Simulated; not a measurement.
**The F-CC-F chair bilayer (AA) under a gate**

Aim: charge, voltage and capacitance of the F-CC-F chair bilayer (AA) in a field-effect set-up.

Program: an electronic-structure code. Level of theory: plane-wave DFT, PBE-D3(BJ), built-in PAW. Results are calculated unless marked as measured.

## Step 1: The structure

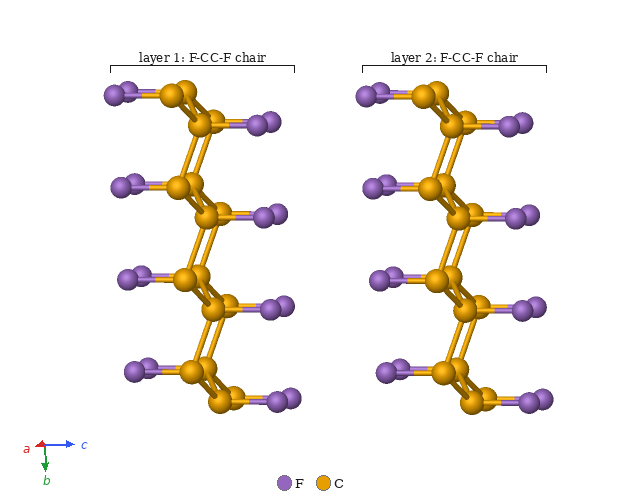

The cell as given, from the side, with the c axis across the page (fluorine purple, carbon orange). 2×4×1 cells are drawn.

The cell holds 8 atoms: 4 F and 4 C. Cell: a = 2.508 Å, b = 2.508 Å, c = 49.033 Å, α = 90.0°, β = 90.0°, γ = 120.0°. Regions: layer 1: F-CC-F chair, 4 atoms (2 F and 2 C); layer 2: F-CC-F chair, 4 atoms (2 F and 2 C). Vacuum lies along c.

## Step 2: Relaxation

The starting cell is a guess, so the in-plane lattice and the atoms are relaxed first, with the slab cut off from its images along the normal.

The input, input.yaml:

```yaml
crystal:
  lattice:
    - [2.508, 0.0, 0.0]
    - [-1.254, 2.1719917127, 0.0]
    - [0.0, 0.0, 49.0333333347]
  atoms:
    - { symbol: F, position: [0.6666666667, 0.3333333333, 0.407885792] }
    - { symbol: C, position: [0.6666666667, 0.3333333333, 0.4350101972] }
    - { symbol: C, position: [0.3333333333, 0.6666666667, 0.4453433039] }
    - { symbol: F, position: [0.3333333333, 0.6666666667, 0.4724677091] }
    - { symbol: F, position: [0.6666666667, 0.3333333333, 0.5275322909] }
    - { symbol: C, position: [0.6666666667, 0.3333333333, 0.5546566961] }
    - { symbol: C, position: [0.3333333333, 0.6666666667, 0.5649898028] }
    - { symbol: F, position: [0.3333333333, 0.6666666667, 0.592114208] }
  periodic: [true, true, false]
kpoints:
  mp_grid: { grid: [18, 18, 1] }
hamiltonian:
  xc: pbe
  dispersion: d3bj
scf:
  occupations: { method: fermi_dirac, width: 0.05 }
  convergence: { dr2_threshold: 1.0e-09 }
relax:
  f_tol: 0.004
  max_steps: 90
  cell: {}
output:
  write_potential: true
  write_density: true
  volumetric_format: npy
```

Command:

```bash
dft run input.yaml --threads 4 --pin off --max-ram 16384MiB --backend cpu --events-out ev --progress --plain --runs-dir out
```

Numbers of over 12 decimals in the logs are rounded to 6 here.

The log of the run:

```text
Warning: relax.cell: scf.convergence.dr2_threshold = 1e-9 eV is looser than the 2.20831122508e-10 eV advised for a relaxation that steers and ends on the stress (1e-10 eV for each atom of the cell: 8, times the square of relax.cell.stress_2d_tol = 0.05 N/m over 19.0 Å (the atoms' height at the walk's start and 5 Å past either face), 2.627e-2 GPa, over a crystal's default 0.05). What an SCF threshold leaves in a stress goes as its square root, and in the free energy as the threshold itself, and one threshold admits the most on a small cell: [figures from the program's tests cut] Set scf.convergence.dr2_threshold to 2.20831122508e-10 eV or tighter. [rest of the remark cut]
Engine: dft, aarch64-unknown-linux-gnu
Pseudopotentials: kind: paw
Pseudopotential: F, paw, valence charge 7, recommended cutoff 420 eV (normal), F.paw
Pseudopotential: C, paw, valence charge 4, recommended cutoff 420 eV (normal), C.paw
Functional definition: PBE
  parameter kappa = 0.804
  parameter beta = 0.066725
  exchange = pbe_x(kappa = kappa, mu = beta*pi^2/3)
  correlation = pbe_c(beta = beta)
Crystal: 8 atoms, lattice volume = 267.102 Å³
Basis set: ecut = 420 eV, 5233 PW (Γ), exchange–correlation on 36×36×720 points (8 copies of the dense FFT grid, shifted against one another)
Bands: 30, of which v1, the nominal top of the filled ones, is band 22 counted from 1 (21 counted from 0)
Symmetry: 12 space group operations
Space group: P-3m1 (ITA 164), of the structure as read, at distance tolerance 6.4e-5 Å
k-points: 37 of 324
Non-local potential: F, projectors of the file, l = 0: 2, l = 1: 2, l = 2: 1
Non-local potential: C, projectors of the file, l = 0: 2, l = 1: 2, l = 2: 1
PAW form: soft (Blöchl's): semilocal exchange-correlation on the pseudo side does not see the compensation charge
PAW one-centre angular grid: F, 110 points (default); XC on 64 Gauss nodes
PAW one-centre angular grid: C, 110 points (default); XC on 64 Gauss nodes
Initial density: superposition of atomic densities (neutral atoms: chi_scale 0, normalization atom), corrected by the library's trained network
Initial wavefunctions: pseudopotential atomic-orbital guess
Functional: x = pbe(κ = 0.804, μ = 0.219515), c = pbe(β = 0.066725)
SCF iter   1: F=—  HF=-4232.880034 eV  |F-HF|=—  |Δ(HF+E_count)|=         —  Δρ=4.64e-3  dr2=2.27e-2  ethr=1.77e-3  ⟨swp⟩=12.8  Hψ=8721  notcnv=0  defer=37
preconditioner: auto → Resta (q_TF=auto, 2.020 Å⁻¹)  ε∞=1.6  [insulator: Δε(μ)=3.167 eV  Ē_g=19.320 eV  σ=0.050 eV  W_gap=1.00  n_scr=30 (ndim 8)  ℏωp=15.1 eV  f_vac=0.760  D(μ)=0.00/eV (n_scr^D=0)  ε∞_Penn≈1.6  vacuum switching on, ρ_ref=2.7e-2 e/Å³]
SCF iter   2: F=—  HF=-4232.878169 eV  |F-HF|=—  |Δ(HF+E_count)|=   1.86e-3  Δρ=2.20e-3  dr2=5.09e-3  ethr=5.15e-5  ⟨swp⟩=4.3  Hψ=3098  notcnv=0  defer=111
SCF iter   3: F=—  HF=-4232.878690 eV  |F-HF|=—  |Δ(HF+E_count)|=   5.21e-4  Δρ=8.22e-4  dr2=1.10e-3  ethr=1.16e-5  ⟨swp⟩=2.9  Hψ=2201  notcnv=0  defer=110
SCF iter   4: F=—  HF=-4232.879096 eV  |F-HF|=—  |Δ(HF+E_count)|=   4.05e-4  Δρ=9.05e-5  dr2=1.20e-5  ethr=2.50e-6  ⟨swp⟩=4.2  Hψ=2569  notcnv=0  defer=110
SCF iter   5: F=—  HF=-4232.879142 eV  |F-HF|=—  |Δ(HF+E_count)|=   4.59e-5  Δρ=5.71e-5  dr2=9.35e-6  ethr=2.73e-8  ⟨swp⟩=3.6  Hψ=2819  notcnv=0  defer=116
SCF iter   6: F=—  HF=-4232.879132 eV  |F-HF|=—  |Δ(HF+E_count)|=   9.69e-6  Δρ=1.66e-5  dr2=5.56e-7  ethr=2.12e-8  ⟨swp⟩=2.4  Hψ=1646  notcnv=0  defer=116
SCF iter   7: F=—  HF=-4232.879075 eV  |F-HF|=—  |Δ(HF+E_count)|=   5.74e-5  Δρ=5.52e-6  dr2=3.77e-8  ethr=1.26e-9  ⟨swp⟩=3.5  Hψ=2267  notcnv=0  defer=116
SCF iter   8: F=—  HF=-4232.879075 eV  |F-HF|=—  |Δ(HF+E_count)|=   1.01e-7  Δρ=1.35e-6  dr2=4.08e-9  ethr=8.56e-11  ⟨swp⟩=3.1  Hψ=2241  notcnv=0  defer=116
SCF iter   9: F=-4232.879075 eV  HF=-4232.879075 eV  |F-HF|=2.44e-10  |Δ(HF+E_count)|=  6.22e-10  Δρ=4.75e-7  dr2=2.60e-10  ethr=2.27e-12  ⟨swp⟩=11.2  Hψ=8440  notcnv=0
SCF 1 converged in 9 iterations: F = -4232.879075 eV  dr2 = 2.60e-10
  greatest PAW one-centre occupation: 0.935 electrons in one spin orbital (limit 2), on the F atom at site 4 (counted from 0), in its partial waves of l = 0
relax step   1: F+E_penalty+E_count = -4232.87907474 eV  Δ(F+E_penalty+E_count) = +0.000e0 eV  max|allowed force component| = 1.755e0 eV/Å  Δτ_max = 0.0000 Å  P = +22.242 N/m  Ω = 267.102 Å³  fix = [c, alpha, beta]  reactions: c +0.000 N/m  (9 SCF iters, accepted)
Crystal: 8 atoms, lattice volume = 279.014 Å³
Basis set: ecut = 420 eV, 5593 PW (Γ), exchange–correlation on 36×36×720 points (8 copies of the dense FFT grid, shifted against one another)
Initial density: handed on by an earlier stage of this run
Initial wavefunctions: those handed on with the density
iter 1 solved again at ethr=1.89e-4 eV; its pass at ethr=3.10e-3 eV (dr2=8.33e-2 eV) is discarded
SCF iter   1: F=—  HF=-4233.192666 eV  |F-HF|=—  |Δ(HF+E_count)|=         —  Δρ=6.70e-3  dr2=8.41e-2  ethr=1.89e-4  ⟨swp⟩=3.9  Hψ=7811  notcnv=0  defer=10
preconditioner: auto → Resta (q_TF=auto, 2.005 Å⁻¹)  ε∞=1.6  [insulator: Δε(μ)=3.067 eV  Ē_g=18.832 eV  σ=0.050 eV  W_gap=1.00  n_scr=30 (ndim 8)  ℏωp=14.7 eV  f_vac=0.762  D(μ)=0.00/eV (n_scr^D=0)  ε∞_Penn≈1.6  vacuum switching on, ρ_ref=2.6e-2 e/Å³]
SCF iter   2: F=—  HF=-4233.169487 eV  |F-HF|=—  |Δ(HF+E_count)|=   2.32e-2  Δρ=2.90e-3  dr2=9.24e-3  ethr=1.89e-4  ⟨swp⟩=4.6  Hψ=2322  notcnv=0  defer=14
SCF iter   3: F=—  HF=-4233.169153 eV  |F-HF|=—  |Δ(HF+E_count)|=   3.33e-4  Δρ=1.16e-3  dr2=1.70e-3  ethr=2.10e-5  ⟨swp⟩=2.9  Hψ=2625  notcnv=0  defer=19
SCF iter   4: F=—  HF=-4233.168955 eV  |F-HF|=—  |Δ(HF+E_count)|=   1.98e-4  Δρ=3.51e-4  dr2=1.50e-4  ethr=3.87e-6  ⟨swp⟩=3.1  Hψ=2182  notcnv=0  defer=21
SCF iter   5: F=—  HF=-4233.169014 eV  |F-HF|=—  |Δ(HF+E_count)|=   5.90e-5  Δρ=8.84e-5  dr2=1.96e-5  ethr=3.41e-7  ⟨swp⟩=3.2  Hψ=2363  notcnv=0  defer=21
SCF iter   6: F=—  HF=-4233.169035 eV  |F-HF|=—  |Δ(HF+E_count)|=   2.15e-5  Δρ=3.58e-5  dr2=3.08e-6  ethr=4.46e-8  ⟨swp⟩=3.1  Hψ=2180  notcnv=0  defer=21
SCF iter   7: F=—  HF=-4233.168976 eV  |F-HF|=—  |Δ(HF+E_count)|=   5.98e-5  Δρ=1.04e-5  dr2=1.68e-7  ethr=7.00e-9  ⟨swp⟩=3.0  Hψ=2036  notcnv=0  defer=21
SCF iter   8: F=—  HF=-4233.168976 eV  |F-HF|=—  |Δ(HF+E_count)|=   1.63e-7  Δρ=3.53e-6  dr2=1.24e-8  ethr=3.82e-10  ⟨swp⟩=3.0  Hψ=2283  notcnv=0  defer=22
SCF iter   9: F=-4233.168976 eV  HF=-4233.168976 eV  |F-HF|=3.28e-10  |Δ(HF+E_count)|=   1.72e-8  Δρ=5.17e-7  dr2=3.42e-10  ethr=2.27e-12  ⟨swp⟩=9.5  Hψ=9612  notcnv=0
SCF 2 converged in 9 iterations: F = -4233.168976 eV  dr2 = 3.42e-10
[...]
relax step   6: F+E_penalty+E_count = -4233.21339993 eV  Δ(F+E_penalty+E_count) = -1.125e-4 eV  max|allowed force component| = 3.265e-3 eV/Å  Δτ_max = 0.0003 Å  P = +0.011 N/m  Ω = 284.555 Å³  energy of the carried Pulay correction = -3.331e-2 eV  fix = [c, alpha, beta]  reactions: c +0.000 N/m  (6 SCF iters, accepted)
relax step   7: F+E_penalty+E_count = -4233.26614436 eV  Δ(F+E_penalty+E_count) = -5.274e-2 eV  max|allowed force component| = 9.242e-3 eV/Å  Δτ_max = 0.0000 Å  P = +1.913 N/m  Ω = 284.555 Å³  fix = [c, alpha, beta]  reactions: c +0.000 N/m  stress off target by 1.91e0 N/m on what of the cell is left free  SCF on the basis re-selected at this cell (its energy is not comparable with the rows above)  (7 SCF iters)
relax step   8: F+E_penalty+E_count = -4233.26521230 eV  Δ(F+E_penalty+E_count) = +9.321e-4 eV  max|allowed force component| = 4.283e-4 eV/Å  Δτ_max = 0.0013 Å  P = +0.226 N/m  Ω = 286.290 Å³  energy of the carried Pulay correction = -3.285e-3 eV  fix = [c, alpha, beta]  reactions: c +0.000 N/m  (8 SCF iters, accepted)
relax step   9: F+E_penalty+E_count = -4233.26479108 eV  Δ(F+E_penalty+E_count) = +4.212e-4 eV  max|allowed force component| = 1.071e-4 eV/Å  Δτ_max = 0.0005 Å  P = +0.003 N/m  Ω = 286.524 Å³  energy of the carried Pulay correction = -3.741e-3 eV  fix = [c, alpha, beta]  reactions: c +0.000 N/m  (7 SCF iters, accepted)
relax step  10: F+E_penalty+E_count = -4233.26867749 eV  Δ(F+E_penalty+E_count) = -3.886e-3 eV  max|allowed force component| = 5.580e-4 eV/Å  Δτ_max = 0.0000 Å  P = +0.056 N/m  Ω = 286.524 Å³  fix = [c, alpha, beta]  reactions: c +0.000 N/m  stress off target by 5.61e-2 N/m on what of the cell is left free  SCF on the basis re-selected at this cell (its energy is not comparable with the rows above)  (5 SCF iters)
relax step  11: F+E_penalty+E_count = -4233.26857220 eV  Δ(F+E_penalty+E_count) = +1.053e-4 eV  max|allowed force component| = 3.599e-5 eV/Å  Δτ_max = 0.0002 Å  P = +0.000 N/m  Ω = 286.583 Å³  energy of the carried Pulay correction = -1.074e-4 eV  fix = [c, alpha, beta]  reactions: c +0.000 N/m  (6 SCF iters, accepted)
iter 1 solved again at ethr=1.72e-7 eV; its pass at ethr=3.10e-3 eV (dr2=7.57e-5 eV) is discarded
SCF iter   1: F=—  HF=-4233.268640 eV  |F-HF|=—  |Δ(HF+E_count)|=         —  Δρ=1.96e-6  dr2=1.96e-9  ethr=1.72e-7  ⟨swp⟩=5.8  Hψ=13228  notcnv=0
eigensolver tolerance schedule: the retry pair's looser diagonalisation over-reported the residual by 38655.85 of it (diagonalisation noise at an unbounded share of the residual, at the tolerance the schedule requests for it); recorded, not acted on — ethr = c·dr2/N_el stays at c = 1.0e-1
preconditioner: auto → Resta (q_TF=auto, 1.996 Å⁻¹)  ε∞=1.6  [insulator: Δε(μ)=3.090 eV  Ē_g=18.420 eV  σ=0.050 eV  W_gap=1.00  n_scr=30 (ndim 8)  ℏωp=14.5 eV  f_vac=0.760  D(μ)=0.00/eV (n_scr^D=0)  ε∞_Penn≈1.6  vacuum switching on, ρ_ref=2.5e-2 e/Å³]
SCF iter   2: F=—  HF=-4233.268679 eV  |F-HF|=—  |Δ(HF+E_count)|=   3.92e-5  Δρ=7.40e-7  dr2=3.70e-10  ethr=2.27e-12  ⟨swp⟩=18.5  Hψ=13558  notcnv=0
SCF iter   3: F=-4233.268679 eV  HF=-4233.268679 eV  |F-HF|=1.21e-10  |Δ(HF+E_count)|=  3.64e-10  Δρ=3.76e-7  dr2=8.06e-11  ethr=1.00e-12  ⟨swp⟩=7.8  Hψ=7493  notcnv=0
SCF 12 converged in 3 iterations: F = -4233.268679 eV  dr2 = 8.06e-11
relax step  12: F+E_penalty+E_count = -4233.26867936 eV  Δ(F+E_penalty+E_count) = -1.072e-4 eV  max|allowed force component| = 6.705e-5 eV/Å  Δτ_max = 0.0000 Å  P = +0.001 N/m  Ω = 286.583 Å³  fix = [c, alpha, beta]  reactions: c +0.000 N/m  stress off target by 1.30e-3 N/m on what of the cell is left free  SCF on the basis re-selected at this cell (its energy is not comparable with the rows above)  (3 SCF iters)
basis re-selected at this cell: Δ(F+E_penalty+E_count) = -1.072e-4 eV, ΔP = +0.001 N/m vs the last step (what re-selecting the basis moved, of the pressure what is left beyond the Pulay correction that the steps carried, after the strain that the cell walked since its last selection, with what the two solves' SCF thresholds leave and, on support functions, any second-order correction that the steps lacked; it is no m [...]
WARN: The output density's exchange-correlation potential varies sharply where the density is thin. Do not read a vacuum level from v_tot or v_xc, or from such a field of the output density. On a cell that repeats whose density bears no net charge and no dipole along the vacuum's axis use v_es (v_loc + v_h of the components); under efield.dipole_correction with no amplitude use v_es + v_field, which holds any externa [...]
SCF converged after 3 iterations
Free energy (F): -4233.268679 eV
Harris-Foulkes:  -4233.268679 eV  (|F-HF|=1.21e-10)
Internal energy: -4233.268679 eV  (E = F + TS)
E sigma→0 (E₀):  -4233.268679 eV
Fermi energy:    -6.105242 eV
--- Per-component energies (eV) ---
  E_band       = -764.588980
  E_kinetic    = 1183.141641
  E_local      = -257546.550205  (includes V_loc(G=0)·N_el)
  E_nonlocal   = 399.047184
  E_hartree    = 128066.104311
  E_xc         = -508.206666
  E_vxc        = -643.418349  (∫ρ·V_xc dr)
  E_paw        = -1197.472534  (= ΣΔE_a)
  E_vpaw       = -289.025285  (= ΣTr[D̂ρ^β])
  E_aug_tail   = 0.008284  (compensation charges beyond the density's cutoff)
  E_ewald      = 125371.304460
  E_disp       = -0.645155  (pairwise vdW)
  E_smearing   = -0.000000  (= −TS)
  E_closure    = -0.000000  (closes the sum)
  Σ components = -4233.268679   (vs F -4233.268679, Δ=0.00e0)
--- Forces (eV/Å), atoms counted from 1 ---
  atom   1  F      0.00000000    -0.00000000     0.00004238
  atom   2  C     -0.00000000     0.00000000    -0.00006705
  atom   3  C      0.00000000    -0.00000000     0.00005884
  atom   4  F      0.00000000     0.00000000    -0.00005965
  atom   5  F     -0.00000000    -0.00000000     0.00005965
  atom   6  C      0.00000000     0.00000000    -0.00005884
  atom   7  C     -0.00000000    -0.00000000     0.00006705
  atom   8  F      0.00000000     0.00000000    -0.00004238
  max |Σ_I F_I| component: 7.40e-17 eV/Å
--- 2D stress c σ (N/m, compression-positive) ---
        0.001299       0.000000      -0.000000
        0.000000       0.001299      -0.000000
       -0.000000      -0.000000       0.000000
  P = ½ c Tr σ = 0.0013 N/m
--- Band table (eV; the first three rows and the last of 37) ---
  k-point 0: bands = [... 18 lower, -7.6989, -7.6989, -7.6929, -7.6929, -4.6029, -4.3317, -0.2935, -0.2935, ... 4 higher]
  k-point 1: bands = [... 18 lower, -7.9193, -7.9124, -7.7769, -7.7698, -4.4246, -4.1515, -0.2774, -0.2699, ... 4 higher]
  k-point 2: bands = [... 18 lower, -8.4587, -8.4520, -7.9771, -7.9678, -4.0075, -3.7408, -0.2264 (-0.2264°), -0.1927 (-0.1927°), ... 4 higher]
  k-point 36: bands = [... 18 lower, -11.3289, -11.3289, -10.7333, -10.6639, 1.2291, 1.2291, 1.2861, 1.2861, ... 4 higher]
  ° read free of the cell's end (the report's vacuum.weakly_bound_levels)
--- Relaxed structure (9 steps of the walk, 9 accepted, 3 SCFs on fresh bases) ---
  F+E_penalty+E_count = -4233.26867936 eV   max|allowed force component| = 6.705e-5 eV/Å   (the final SCF, on the basis selected at the relaxed cell)
  cell:  # Å, volume = 286.5831 Å³
    - [2.597851, 0, 0]
    - [-1.298926, 2.249805, 0]
    - [0, 0, 49.0333333347]
  atoms:
    - { symbol: F, position: [0.666667, 0.333333, 0.406455] }
    - { symbol: C, position: [0.666667, 0.333333, 0.434425] }
    - { symbol: C, position: [0.333333, 0.666667, 0.444462] }
    - { symbol: F, position: [0.333333, 0.666667, 0.472426] }
    - { symbol: F, position: [0.666667, 0.333333, 0.527574] }
    - { symbol: C, position: [0.666667, 0.333333, 0.555538] }
    - { symbol: C, position: [0.333333, 0.666667, 0.565575] }
    - { symbol: F, position: [0.333333, 0.666667, 0.593545] }
```

Run time: 67 s. Hardware: 4 threads of Arm Neoverse V1, shared host; peak memory 0.75 GiB; 4.3 min of CPU time.

Relaxation path:

```tsv
step	energy less that of the first step (eV)	largest force component (eV/Å)	volume (Å³)
1	0.0000	1.7545	267.10
2	-0.2899	0.8312	279.01
3	-0.3344	0.1545	283.75
4	-0.3335	0.0256	284.92
5	-0.3342	0.0101	284.61
6	-0.3343	0.0033	284.55
7*	-0.3871	0.0092	284.55
8	-0.3861	0.0004	286.29
9	-0.3857	0.0001	286.52
10*	-0.3896	0.0006	286.52
11	-0.3895	0.0000	286.58
12*	-0.3896	0.0001	286.58
```

Relaxation steps marked * repeat the geometry before them on a plane-wave basis chosen anew for their cell, so energy and pressure can jump there.

Forces are held to the 12 operations that the run works with; a distortion that breaks them can't arise in this run.

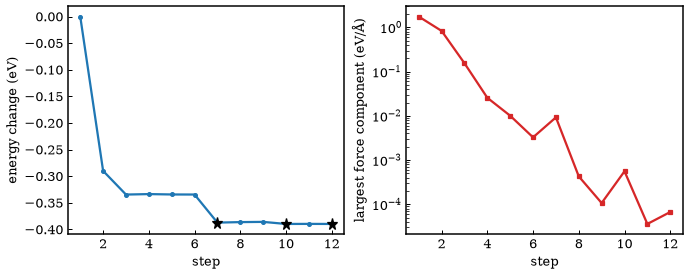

Energy and largest force along the relaxation. Stars mark steps on a basis chosen anew.

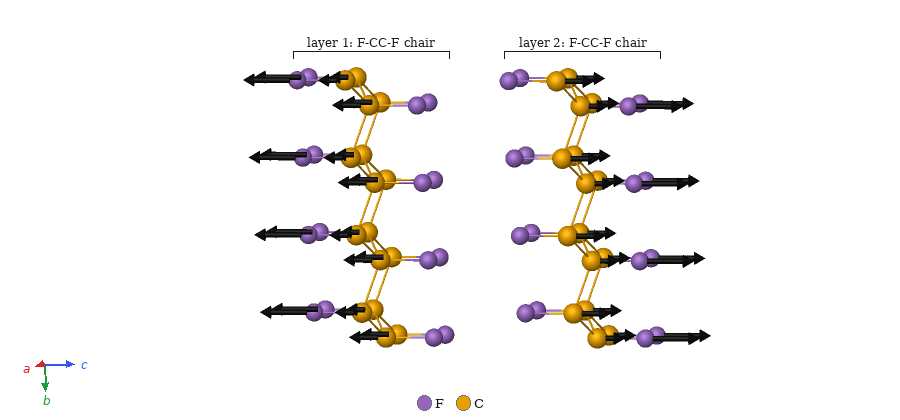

Displacements in the relaxation, exaggerated, measured against the changing cell; the longest in the cell stands for 0.07 Å. 2×4×1 cells are drawn.

```tsv
cell as run	before	after	change
a (Å)	2.508	2.598	+3.6 %
b (Å)	2.508	2.598	+3.6 %
```

The atoms that moved most (Å, along periodic axes as changes of fractional coordinates times the final cell, across vacuum about the mean position):

```tsv
atom	dx	dy	dz	length
F8	0.000	0.000	0.070	0.070
F1	0.000	0.000	-0.070	0.070
C6	0.000	0.000	0.043	0.043
C3	0.000	0.000	-0.043	0.043
C2	0.000	0.000	-0.029	0.029
C7	0.000	0.000	0.029	0.029
```

Numbers from this step:

- gap on the k-mesh: 3.090 eV

The lattice constant a goes from 2.508 to 2.598 Å.

(Part 1 of 3 ends here.)

[Logs are printed without paths, hosts, clocks, repeated set-up lines and the standing remarks that a program may print on its own settings, such as how far it seeks lower states.]

[Hosts, paths, dates, database ids (printed as entryN), source tags and the programs' standing remarks are cut or masked in the printed files.]

[Maps of the electrostatic potential energy from the program leave out the sawtooth potential of an applied field or a dipole correction, so their vacuum need not be flat; planar profiles and work functions include it.]
